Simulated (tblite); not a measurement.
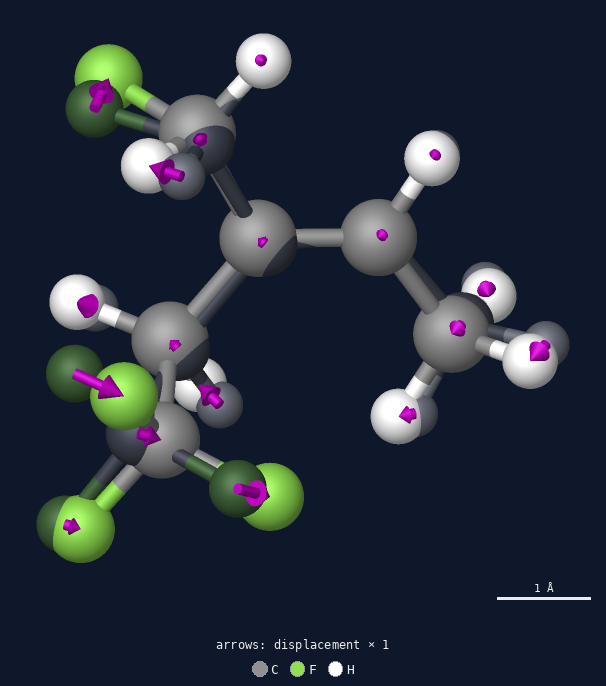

A relaxation of C$_{6}$H$_{8}$F$_{4}$. The starting structure is drawn faded, the final one solid; purple arrows show the displacements, at their true length. The two geometries are superimposed by the best rigid fit.

The picture is a ball-and-stick view, seen at a tilt.

Computed with tblite, GFN2-xTB geometry optimisation, gas phase. 

Question: Describe the change and its energy.

Answer: The largest move after the best rigid fit is that of an F atom, 0.60 Å. By element the largest moves are F 0.60 Å, H 0.44 Å, C 0.27 Å. Some distances before and after: C–F 1.346 → 1.381 Å, C–C 1.510 → 1.489 Å, C–C 1.524 → 1.504 Å, C–F 1.360 → 1.341 Å. Bond angles that change, for instance: H–C–H 105.2° → 108.7°, C–C–C 114.7° → 111.5°, H–C–H 107.4° → 110.2°. Among other motions, groups turn about C–C by about 20°. The energy falls by 3.03 kcal/mol in 91 geometry steps. The run took 1 s on 1 thread of Arm Neoverse N1, on a shared host.
